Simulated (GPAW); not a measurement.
# Excited-state calculation of ZnF$_{2}$

- system: ZnF$_{2}$, SMILES [F][Zn][F]
- method: RT-TDDFT (LDA (PW92))/dzp, scalar-relativistic datasets (GPAW 26.7.0)

The geometry comes from this level: PBE0-D4/def2-TZVP. Figures and captions count atoms from 1; the log counts them from 0 in places.

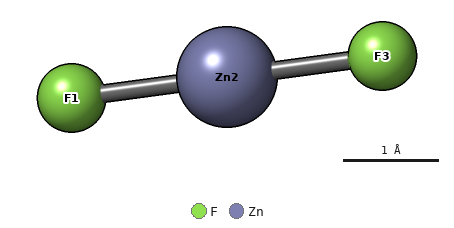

*The input geometry (ball-and-stick view, seen at a tilt; atoms are numbered from 1 in the order of the input). Sticks mark near contacts.*

Bond lengths as drawn: F–Zn 1.73 Å.

Input (calc.py):
```python
import numpy as np
from ase.io import read
from gpaw import GPAW
from gpaw.lcaotddft import LCAOTDDFT
from gpaw.lcaotddft.dipolemomentwriter import DipoleMomentWriter
from gpaw.tddft.spectrum import photoabsorption_spectrum

atoms = read('gs.xyz')
atoms.set_cell([12.0, 12.0, 12.0])
atoms.center()

calc = GPAW(mode='lcao',
            basis='dzp',
            h=0.3,
            xc='LDA',
            occupations={'name': 'fermi-dirac', 'width': 0.02},
            convergence={'density': 1e-08},
            maxiter=200,
            symmetry='off',
            legacy_gpaw=True,
            txt='-')
atoms.calc = calc
atoms.get_potential_energy()
calc.write('gs.gpw', mode='all')

td = LCAOTDDFT('gs.gpw', txt='td.txt')
DipoleMomentWriter(td, 'dm.dat')
td.absorption_kick([0.0, 0.0, 1e-05])
td.propagate(20, 600)
photoabsorption_spectrum('dm.dat', 'spec.dat', width=0.2, e_max=15, delta_e=0.1)
spec = np.loadtxt('spec.dat')
w, strength = spec[:, 0], spec[:, 3]
for i in range(1, len(w) - 1):
    if strength[i] > max(strength[i - 1], strength[i + 1], 0.02 * strength.max()):
        print(f'peak at {w[i]:6.2f} eV, S = {strength[i]:.4f} / eV')
```

File gs.xyz:
```
3

F     -1.404900     0.723100    -0.697400
Zn    -0.003700    -0.021800    -0.004500
F      1.397700    -0.766100     0.688700
```

Launched with:
```bash
python3 -u calc.py | tee calc.out
```

The program's output:
```
___ ___ ___ _ _ _
 |   |   |_  | | | |
 | | | | | . | | | |
 |__ |  _|___|_____|  26.7.0
 |___|_|

units:  Angstrom and eV
cores:  1
OpenMP: False

Versions:
  Python: 3.12.14
  ASE:    3.29.0
  Numpy:  2.5.5
  Scipy:  1.18.1
  Libxc:  7.0.0

        _gpaw.cpython-312-aarch64-linux-gnu.so

Input parameters:
  basis: dzp
  convergence: {density: 1e-08}
  h: 0.3
  maxiter: 200
  mode: lcao
  occupations: {name: fermi-dirac,
                width: 0.02}
  symmetry: off

System changes: positions, numbers, cell, pbc, initial_charges, initial_magmoms

Initialize ...

species:
  F:
    name:    Fluorine
    Z:       9.0
    valence: 7
    core:    2
    charge:  0.0  # [|e|]
    file:    F.LDA.gz
    compensation charges:
      type: gauss
      rc: 0.20  # [Å]
      lmax: 2
    cutoffs:
      filter: 1.14  # [Å]
      core: 0.74  # [Å]
    projectors
    | kind |    occ | energy [eV] | rcut [Å] |
    |------|--------|-------------|----------|
    |   2s |  2.000 |     -29.647 |    0.635 |
    |   2p |  5.000 |     -11.293 |    0.635 |
    |    s |        |      -2.435 |    0.635 |
    |    p |        |      15.918 |    0.635 |
    |    d |        |       0.000 |    0.635 |

    LCAO basis set for F:
      Name: dzp
      File: F.dzp.basis.gz
      Number of radial functions: 5
      Number of spherical harmonics: 13
        l=0, rc=3.8594 Bohr: 2s-sz confined orbital
        l=1, rc=4.8750 Bohr: 2p-sz confined orbital
        l=0, rc=2.0156 Bohr: 2s-dz split-valence wave
        l=1, rc=2.6094 Bohr: 2p-dz split-valence wave
        l=2, rc=4.8750 Bohr: d-type Gaussian polarization
      Number of RI-basis functions 0

  Zn:
    name:    Zinc
    Z:       30.0
    valence: 12
    core:    18
    charge:  0.0  # [|e|]
    file:    Zn.LDA.gz
    compensation charges:
      type: gauss
      rc: 0.37  # [Å]
      lmax: 2
    cutoffs:
      filter: 2.14  # [Å]
      core: 2.28  # [Å]
    projectors
    | kind |    occ | energy [eV] | rcut [Å] |
    |------|--------|-------------|----------|
    |   4s |  2.000 |      -6.218 |    1.286 |
    |   4p |  0.000 |      -1.230 |    1.270 |
    |   3d | 10.000 |     -10.426 |    1.180 |
    |    s |        |      20.994 |    1.286 |
    |    p |        |      25.981 |    1.270 |
    |    d |        |      16.786 |    1.180 |

    LCAO basis set for Zn:
      Name: dzp
      File: Zn.dzp.basis.gz
      Number of radial functions: 7
      Number of spherical harmonics: 21
        l=0, rc=8.1562 Bohr: 4s-sz confined orbital
        l=1, rc=12.4062 Bohr: 4p-sz confined orbital
        l=2, rc=4.3594 Bohr: 3d-sz confined orbital
        l=0, rc=4.7188 Bohr: 4s-dz split-valence wave
        l=1, rc=7.4844 Bohr: 4p-dz split-valence wave
        l=2, rc=2.8125 Bohr: 3d-dz split-valence wave
        l=1, rc=8.1562 Bohr: p-type Gaussian polarization
      Number of RI-basis functions 0

Reference energy: -54185.819288  # eV

Spin-paired calculation

Convergence criteria:
 Maximum [total energy] change in last 3 cyles: 0.0005 eV / valence electron
 Maximum integral of absolute [dens]ity change: 1e-08 electrons / valence electron
 Maximum integral of absolute [eigenst]ate change: 4e-08 eV^2 / valence electron
 Maximum number of scf [iter]ations: 200
 (Square brackets indicate name in SCF output, whereas a 'c' in
 the SCF output indicates the quantity has converged.)

Symmetries present (total): 1

  ( 1  0  0)
  ( 0  1  0)
  ( 0  0  1)

1 k-point (Gamma)
1 k-point in the irreducible part of the Brillouin zone
       k-points in crystal coordinates                weights
   0:     0.00000000    0.00000000    0.00000000          1/1

Wave functions: LCAO
  Diagonalizer: Serial LAPACK
  Atomic Correction: dense with blas
  Data-type: float

Occupation numbers: Fermi-Dirac:
  width: 0.0200  # eV

Eigensolver
   LCAO using direct dense diagonalizer

Densities:
  Coarse grid: 40*40*40 grid
  Fine grid: 80*80*80 grid
  Total Charge: 0.000000

Density mixing:
  Method: separate
  Backend: msr1
  Linear mixing parameter: 0.05
  old densities: 10
  Width of damping distribution: 1.1
  Damping of long wavelength oscillations: 1  # (no daming)

Hamiltonian:
  XC and Coulomb potentials evaluated on a 80*80*80 grid
  Using the LDA Exchange-Correlation functional
  Interpolation: tri-quintic (5. degree polynomial)
  Poisson solver: FastPoissonSolver using
    Stencil: 6*3+1=19 point O(h^6) finite-difference Laplacian
    FFT axes: []
    FST axes: [np.int64(0), np.int64(1), np.int64(2)]

Memory estimate:
  Process memory now: 165.71 MiB
  Calculator: 33.28 MiB
    Density: 23.06 MiB
      Arrays: 12.19 MiB
      Localized functions: 1.81 MiB
      Mixer: 9.05 MiB
    Hamiltonian: 8.10 MiB
      Arrays: 7.98 MiB
      XC: 0.00 MiB
      Poisson: 0.00 MiB
      vbar: 0.12 MiB
    Wavefunctions: 2.13 MiB
      C [qnM]: 0.01 MiB
      S, T [2 x qmm]: 0.03 MiB
      P [aqMi]: 0.00 MiB
      BasisFunctions: 2.08 MiB
      Eigensolver: 0.00 MiB

Total number of cores used: 1

Number of atoms: 3
Number of atomic orbitals: 47
Number of bands in calculation: 17
Number of valence electrons: 26
Bands to converge: occupied

... initialized

Initializing position-dependent things.

Density initialized from atomic densities
        .----------------------------.
       /|                            |
      / |                            |
     /  |                            |
    /   |                            |
   /    |                            |
  /     |                            |
 *      |                            |
 |      |                            |
 |      |                            |
 |      |                            |
 |      |       F  Zn F              |
 |      |                            |
 |      |                            |
 |      |                            |
 |      .----------------------------.
 |     /                            /
 |    /                            /
 |   /                            /
 |  /                            /
 | /                            /
 |/                            /
 *----------------------------*

Atomic positions and initial magnetic moments

Positions:
   0 F      4.598700    6.744600    5.306950    ( 0.0000,  0.0000,  0.0000)
   1 Zn     5.999900    5.999700    5.999850    ( 0.0000,  0.0000,  0.0000)
   2 F      7.401300    5.255400    6.693050    ( 0.0000,  0.0000,  0.0000)

Unit cell:
           periodic     x           y           z      points  spacing
  1. axis:    no    12.000000    0.000000    0.000000    40     0.3000
  2. axis:    no     0.000000   12.000000    0.000000    40     0.3000
  3. axis:    no     0.000000    0.000000   12.000000    40     0.3000

  Lengths:  12.000000  12.000000  12.000000
  Angles:   90.000000  90.000000  90.000000

Effective grid spacing dv^(1/3) = 0.3000

iter:   1 00:00:01    -5.846260        c
iter:   2 00:00:01    -5.675364        c -1.20
iter:   3 00:00:01    -5.014494        c -1.23
iter:   4 00:00:01    -5.001314        c -1.85
iter:   5 00:00:01    -5.000469        c -2.63
iter:   6 00:00:01    -5.000329c       c -2.95
iter:   7 00:00:01    -5.000339c       c -3.76
iter:   8 00:00:02    -5.000333c       c -4.03
iter:   9 00:00:02    -5.000335c       c -4.77
iter:  10 00:00:02    -5.000334c       c -5.08
iter:  11 00:00:02    -5.000334c       c -6.42
iter:  12 00:00:02    -5.000334c       c -6.73
iter:  13 00:00:02    -5.000334c       c -7.93
iter:  14 00:00:02    -5.000334c       c -8.30c

Converged after 14 iterations.

Dipole moment: (-0.000087, -0.000239, -0.000125) |e|*Ang

Energy contributions relative to reference atoms: (reference = -54185.819288)

Kinetic:        +18.460483
Potential:      -18.761579
External:        +0.000000
XC:             -12.549238
Entropy (-ST):   -0.000000
Local:           +7.850000
SIC:             +0.000000
--------------------------
Free energy:     -5.000334
Extrapolated:    -5.000334

 Band  Eigenvalues  Occupancy
    0    -27.98896    2.00000
    1    -27.73252    2.00000
    2    -13.38944    2.00000
    3    -12.68401    2.00000
    4    -12.68093    2.00000
    5    -12.33947    2.00000
    6    -12.33691    2.00000
    7    -10.07083    2.00000
    8     -9.77021    2.00000
    9     -9.13861    2.00000
   10     -9.10847    2.00000
   11     -8.32462    2.00000
   12     -8.29451    2.00000
   13     -2.68510    0.00000
   14     -0.74961    0.00000
   15     -0.74426    0.00000
   16      1.63571    0.00000

Fermi level: -5.35687

Gap: 5.609 eV
Transition (v -> c):
  (s=0, k=0, n=12, [0.00, 0.00, 0.00]) -> (s=0, k=0, n=13, [0.00, 0.00, 0.00])
No difference between direct/indirect transitions
Writing to gs.gpw (mode='all')

Calculating photoabsorption spectrum from file "dm.dat"
Sinc contamination 0.001297209297314963
Sinc contamination 0.00129721
Calculated photoabsorption spectrum saved to file "spec.dat"
peak at   6.60 eV, S = 0.1621 / eV
peak at   9.40 eV, S = 0.8668 / eV
peak at  10.10 eV, S = 0.7134 / eV
peak at  11.80 eV, S = 0.3582 / eV
peak at  13.40 eV, S = 0.3846 / eV
peak at  14.20 eV, S = 0.1213 / eV
```

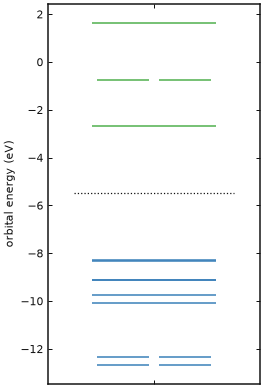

*Orbital energies near the frontier; the dotted line parts filled from empty levels, and levels within 0.02 eV of each other stand side by side.*

Highest filled −8.29 eV, lowest empty −2.69 eV, 5.60 eV apart.

Summary:

| quantity | value |
| --- | --- |
| outcome | converged |
| energy relative to the program's reference atoms | −5.0003 eV |
| basis functions | 47 |
| HOMO | −8.29 eV |
| LUMO | −2.69 eV |
| dipole moment | 0.00 D |
| hardware | 1 thread of Arm Neoverse V1, 24 GiB of memory available, shared host |
| wall time | 1.9 min |
| peak memory | 0.23 GiB |

Remarks:

On so coarse a grid the energy depends on the position of the molecule, which gives spurious forces.
